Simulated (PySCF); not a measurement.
# CaO (Calcium monoxide): PBE/STO-3G

Aim: the vertical singlet–triplet gap of CaO (Calcium monoxide) at PBE/STO-3G, from 2 runs. The job is set up through a Python script.

Program for the calculation: PySCF 2.14.0.

### Step 1. The system as given

CaO has 2 atoms, charge 0, and is taken as a singlet. SMILES: `[O]=[Ca]`. The shape comes from GFN2-xTB, which is rough for such elements, and wasn't checked as a minimum.

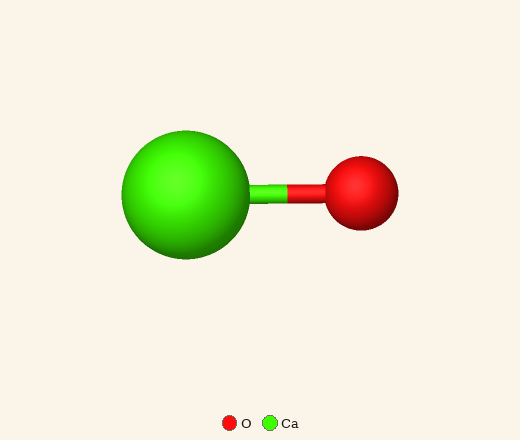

Viewed from a chosen angle; oxygen red, calcium green.

### Step 2. The energy at PBE/STO-3G

Input file mol.xyz:

```xyz
2

O      0.000000     0.000000     0.000000
Ca     0.000000     0.000000     1.845680
```

Input file run.py:

```python
from pyscf import gto, dft

molecule = gto.Mole()
molecule.atom = 'mol.xyz'
molecule.max_memory = 1860
molecule.charge = 0
molecule.basis = 'sto-3g'
molecule.verbose = 3
molecule.build()

mf = dft.RKS(molecule)
mf.xc = 'pbe'
mf.grids.level = 4
mf.conv_tol = 1e-10
mf.kernel()
if not mf.converged:
    mf = mf.newton().run(mf.mo_coeff, mf.mo_occ)

etot = mf.e_tot
print('Final energy', etot)
```

Command:

```bash
$ OMP_NUM_THREADS=1 python run.py
```

Log:

```text
SCF not converged.
SCF energy = -738.149205975521
converged SCF energy = -744.413707378882
Final energy -744.4137073788825
```

Wall time 6 s (1 thread of Arm Neoverse V2, shared host); peak memory 0.18 GiB.

### Step 3. The triplet

Input file job.py:

```python
from pyscf import gto, dft

mol = gto.M(
    atom='''
O      0.000000     0.000000     0.000000
Ca     0.000000     0.000000     3.487830
''',
    unit='bohr',
    spin=2,
    verbose=4,
    max_memory=1860,
    basis='sto-3g',
)

calc0 = dft.UKS(mol)
calc0.xc = 'pbe'
calc0.conv_tol = 1e-10
calc0.grids.level = 4
calc0.kernel()
if not calc0.converged:
    calc0 = calc0.newton().run(calc0.mo_coeff, calc0.mo_occ)

etot = calc0.e_tot
print(f'total energy: {etot:.8f} hartree')
```

Command:

```bash
$ OMP_NUM_THREADS=1 python job.py
```

Log:

```text
PySCF version 2.14.0

[INPUT] num. atoms = 2
[INPUT] num. electrons = 28
[INPUT] charge = 0
[INPUT] spin (= nelec alpha-beta = 2S) = 2
[INPUT] symmetry False subgroup None
[INPUT] Mole.unit = bohr
[INPUT] Symbol           X                Y                Z      unit          X                Y                Z       unit  Magmom
[INPUT]  1 O      0.000000000000   0.000000000000   0.000000000000 AA    0.000000000000   0.000000000000   0.000000000000 Bohr   0.0
[INPUT]  2 Ca     0.000000000000   0.000000000000   1.845680151563 AA    0.000000000000   0.000000000000   3.487830000000 Bohr   0.0

nuclear repulsion = 45.8737954544803
number of shells = 10
number of NR pGTOs = 54
number of NR cGTOs = 18
basis = sto-3g
ecp = {}

[... 37 lines left out ...]
WARN: HOMO -0.119519899439211 >= LUMO -0.349455162630772
[... 4 lines left out ...]
WARN: beta  nocc = 13  HOMO 0.0510141784478756 >= LUMO 0.0510141784478771
[... 1 line left out ...]
WARN: HOMO 0.142014486574397 >= LUMO 0.0510141784478771
[... 4 lines left out ...]
WARN: beta  nocc = 13  HOMO -0.0270935186977986 >= LUMO -0.0266066737462183
[... 1 line left out ...]
WARN: HOMO -0.0270935186977986 >= LUMO -0.0266066737462183
[... 17 lines left out ...]
WARN: HOMO -0.0553535387692423 >= LUMO -0.0803928397608271
[... 38 lines left out ...]
converged SCF energy = -744.401495283327  <S^2> = 2.0004581  2S+1 = 3.0003054
total energy: -744.40149528 hartree
```

Wall time 2.2 s (1 thread of Arm Neoverse V2, shared host); peak memory 0.16 GiB.

### Step 4. Outcome

At PBE/STO-3G:

| quantity | value |
| --- | --- |
| singlet: total energy | -744.41371 Eh |
| singlet: dipole moment | 1.91 D |
| singlet: HOMO energy | -2.05 eV |
| singlet: LUMO energy | -1.17 eV |
| singlet: HOMO–LUMO gap | 0.88 eV |
| triplet: total energy | -744.40150 Eh |
| triplet: dipole moment | 0.57 D |
| triplet: HOMO energy (highest over α and β) | -1.87 eV |
| triplet: LUMO energy (lowest over α and β) | -1.57 eV |
| triplet: ⟨S²⟩ | 2.000 |
| vertical energy of the triplet above the singlet | 0.332 eV |

At this shape the triplet lies 0.33 eV (32.1 kJ/mol) above the singlet. In a minimal basis such a difference can be off by several eV, whatever the method.
